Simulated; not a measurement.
# Ge4H (hydrogen-terminated (111) film, 8 layers): the gap up the ladder of methods, part 2 of 2

What gap does each level of theory give for Ge4H (hydrogen-terminated (111) film, 8 layers), and in what time?

Density functionals, hybrids and G0W0, plane waves, PAW. Known limits of the many-body steps: finite bands, screening cutoff and k mesh; no spin-orbit coupling in G0W0.

So far. Step 4 (HSE06 on the 6×6×1 mesh): Over mesh and listed points the gap is 1.072 eV, direct, at k = Γ. HSE06 against PBEsol: 1.072 − 0.368 = +0.704 eV, with the same mesh, files and cutoff, and both edges at the same k points. The program's warnings for this run: xc potential rough in thin density. Step 5 (G0W0@PBEsol, 6×6×1 mesh, 1032 empty bands, screening to …): Over 5 of 7 irreducible mesh points the G0W0 gap is 0.969 eV, direct, at k = Γ. The PBEsol gap of this run on the mesh is 0.368 eV.

In doubt: masses and optical values from hybrid runs of this build are listed as unsure, which bears on the screening that GW takes from such a start.

## Step 6: G0W0@HSE06, 6×6×1 mesh, 479 empty bands, screening to 45 eV, PAW set soft_1 files

This step: G0W0 on HSE06, plane waves, PAW; PAW set soft_1.

input.yaml

```yaml
crystal:
  lattice:
    - [4.000810168, 0.0, 0.0]
    - [-2.000405084, 3.4648032412, 0.0]
    - [0.0, 0.0, 50.5]
  atoms:
    - { symbol: Ge, position: [0.3333333333, 0.6666666667, 0.3956564849] }
    - { symbol: Ge, position: [0.0, 0.0, 0.4111404981] }
    - { symbol: Ge, position: [0.0, 0.0, 0.4595415556] }
    - { symbol: Ge, position: [0.6666666667, 0.3333333333, 0.4757361296] }
    - { symbol: Ge, position: [0.6666666667, 0.3333333333, 0.5242638704] }
    - { symbol: Ge, position: [0.3333333333, 0.6666666667, 0.5404584444] }
    - { symbol: Ge, position: [0.3333333333, 0.6666666667, 0.5888595019] }
    - { symbol: Ge, position: [0.0, 0.0, 0.6043435151] }
    - { symbol: H, position: [0.3333333333, 0.6666666667, 0.36490774] }
    - { symbol: H, position: [0.0, 0.0, 0.63509226] }
  periodic: [true, true, false]
kpoints:
  mp_grid: { grid: [6, 6, 1] }
hamiltonian:
  xc: hse06
  pseudopotentials: { kind: paw, paw: { folder: soft_1 } }
scf:
  occupations: { method: fixed }
gw:
  n_empty_bands: 479
  ecut_chi: 45
  qp_bands: [v3, c3]
  qp_kpoints: band_edges
  screening: { model: contour_deformation }
```

Command:

```
$ dft run input.yaml --threads 3 --pin off --max-ram 92160MiB --backend cuda --events-out ev --progress --plain --runs-dir out --devices 1 --max-vram 13GiB
```

Numbers of over 12 decimals in the logs are rounded to 6 here.

Log:

```text
GPUs: using 1 of 1 available (devices: 1).
[...]
GPU FFT provider: cuFFT
GPU libraries: cuBLAS 13.8.2, cuFFT 12.4.0, cuSOLVER 12.3.4
Crystal: 10 atoms, lattice volume = 700.032 Å³
Basis set: ecut = 420 eV, 13837 PW (Γ)
Bands: 69, of which v1, the nominal top of the filled ones, is band 57 counted from 1 (56 counted from 0)
Symmetry: 12 space group operations
[...]
k-points: 7 of 36
[...]
1    55     -5.7234   -14.9425     1.2495   -13.8172  0.7712    -5.5995    -5.5992  root
     1    56     -5.6554   -15.1440     1.2636   -13.9771  0.7683    -5.5589    -5.5586  root
[...]
6    57     -7.2669   -14.7850     1.7187   -13.1754  0.7558    -7.1581    -7.1578  root
     6    58     -1.9004    -7.2851    -3.4541   -10.9511  0.7778    -1.6874    -1.6885  root
     6    59     -1.7812    -7.2365    -3.4619   -10.9155  0.7770    -1.5630    -1.5641  root
     6    60     -1.7812    -7.2365    -3.4619   -10.9155  0.7770    -1.5630    -1.5641  root
[key lines of the parts left out:]
Free energy (F): -34398.238563 eV
Fermi energy:    -4.674955 eV
```

The job ended after 3.9 min (1 × NVIDIA H100 80GB HBM3 (shared by 6 runs) with 3 threads of AMD EPYC 7R13 (Zen 3), shared host; peak memory 3.8 GiB).

This step gave:

| Item | Value |
| --- | --- |
| bands summed | 536 |
| plane waves in the screening matrix | 475 |
| G0W0 gap over the corrected points | 1.403 eV |
| k of the valence top | 0, 0, 0 |
| k of the conduction bottom | 0, 0, 0 |
| starting gap on the mesh | 1.072 eV |
| Z at the valence top | 0.7775 |
| Z at the conduction bottom | 0.7806 |
| least direct G0W0 gap over the corrected points | 1.403 eV |

Over 5 of 7 irreducible mesh points the G0W0 gap is 1.403 eV, direct, at k = Γ. The HSE06 gap of this run on the mesh is 1.072 eV. The two states that bound the G0W0 gap lie that far apart at the start, so the correction of the gap is 1.403 − 1.072 = +0.331 eV. G0W0@HSE06 against G0W0@PBEsol with 1089 bands: 1.403 − 0.969 = +0.434 eV. The runs also differ in empty bands (1032 and 479) and screening cutoff (eV) (75.0 and 45), so how much of this comes from the start alone is not known. The program doubts an edge level of G0W0@PBEsol with 1089 bands (6×6×1, soft_1 PAW).

## Step 7: The ladder

Each gap is the least one over the points named; times are wall times on shared hosts, not benchmarks. A G0W0 time includes the run's own self-consistent start. Runs with listed points see these and the mesh alone, so an edge that moves elsewhere is missed. Rows marked * are further runs, not shown as steps, whose inputs differ from the G0W0 step on the same start in the columns given; solver thresholds can differ too. Rows marked ? have an edge level that the program doubts.

| level | mesh | files, cutoff | bands summed, screening | points | gap (eV) | valence top | conduction bottom | least direct gap (eV) | time |
| --- | --- | --- | --- | --- | --- | --- | --- | --- | --- |
| PBEsol | 6×6×1 | soft_1 PAW, 420 eV | - | mesh and path | 0.368 | Γ | Γ | 0.368 | 10 s |
| PBEsol+SOC | 6×6×1 | soft_1 PAW, 420 eV | - | mesh and listed points | 0.272 | Γ | Γ | 0.272 | 14 s |
| HSE06 | 6×6×1 | soft_1 PAW, 420 eV | - | mesh and listed points | 1.072 | Γ | Γ | 1.072 | 56 s |
| G0W0@PBEsol* | 6×6×1 | soft_1 PAW, 420 eV | 474, 41 eV | 5 of 7 irreducible mesh points | 0.872 | Γ | Γ | 0.872 | 47 s |
| G0W0@PBEsol? | 6×6×1 | soft_1 PAW, 420 eV | 1089, 75 eV | 5 of 7 irreducible mesh points | 0.969 | Γ | Γ | 0.969 | 87 s |
| G0W0@HSE06 | 6×6×1 | soft_1 PAW, 420 eV | 536, 45 eV | 5 of 7 irreducible mesh points | 1.403 | Γ | Γ | 1.403 | 3.9 min |

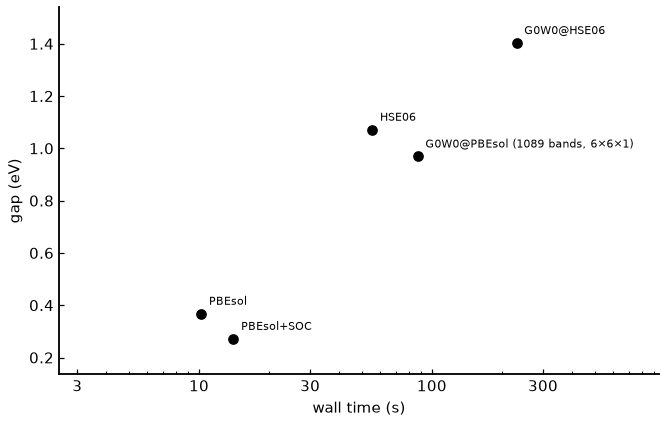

Gap against wall time for the runs shown as steps.

## Step 8: Summary of results

```json
{
 "PBEsol, over mesh and path": "0.368 eV",
 "PBEsol+SOC, over mesh and listed points": "0.272 eV",
 "HSE06, over mesh and listed points": "1.072 eV",
 "G0W0@PBEsol (1089 bands, 6×6×1), over 5 of 7 irreducible mesh points": "0.969 eV",
 "G0W0@HSE06, over 5 of 7 irreducible mesh points": "1.403 eV",
 "known limits": "finite bands, screening cutoff and k mesh; no spin-orbit coupling in G0W0"
}
```

What this shows: The rows run from 0.272 eV (PBEsol+SOC) to 1.403 eV (G0W0@HSE06). They differ in bands and screening cutoff of G0W0 and the points over which the gap was sought as well as in level, so only pairs that share these are like for like. PBEsol+SOC against PBEsol: 0.272 − 0.368 = −0.096 eV, with the same mesh, set of files (read in its fully relativistic form for the spin-orbit run) and cutoff, and both edges at the same k points. The spin-orbit run sees mesh and listed points alone, so its gap is an upper bound: the coupling can move an edge off these points, and the change over the zone, its sign included where it is small, is not known. HSE06 against PBEsol: 1.072 − 0.368 = +0.704 eV, with the same mesh, files and cutoff, and both edges at the same k points. G0W0@PBEsol (1089 bands, 6×6×1) moves the gap of its own start on the mesh by 0.969 − 0.368 = +0.601 eV, between the same two levels. Both edges that PBEsol shows over mesh and path lie at k points where levels were corrected. Levels at other points were not corrected, so a lower G0W0 gap elsewhere in the zone is not ruled out. G0W0@HSE06 moves the gap of its own start on the mesh by 1.403 − 1.072 = +0.331 eV, between the same two levels. Both edges that HSE06 shows over mesh and listed points lie at k points where levels were corrected. Levels at other points were not corrected, so a lower G0W0 gap elsewhere in the zone is not ruled out. What spin-orbit coupling does to the G0W0 levels was not computed, so no sum with the G0W0 gap is formed. For G0W0@PBEsol: from 474 bands and 41 eV to 1089 bands and 75 eV the gap moves by 0.969 − 0.872 = +0.097 eV; bands and screening cutoff rise together, so their parts are not told apart. Two runs can't test a law of convergence, so the limit is not known. The other G0W0 rows are shown at one basis each (536 bands), so their distance from the limit is not known here. For G0W0@PBEsol (1089 bands, 6×6×1): the program marks 1 of the 30 corrected levels as in doubt (Σc rises), among them the conduction bottom. The G0W0 runs are scalar-relativistic. No pair of G0W0 runs that differ in the mesh alone is shown (6×6×1 is a supercell whose nearest images lie 24 Å apart), so the error from the mesh is not known here. G0W0 is shown with one set of atomic data (soft_1 PAW), so the error from the files is not known here.

[Paths, hosts, dates, memory and timing lines, banners, echoed tables and standing remarks are left out of the program output.]

[Logs are printed without paths, hosts, clocks, repeated set-up lines and the standing remarks that a program may print on its own settings, such as how far it seeks lower states.]

[Runs of the session that timed out or met a known fault of the program may be left out.]

[Cells called generated may have been cut or substituted from an entry of the Crystallography Open Database or the Materials Project.]

[Hosts, paths, dates, database ids (printed as entryN), source tags and the programs' standing remarks are cut or masked in the printed files.]
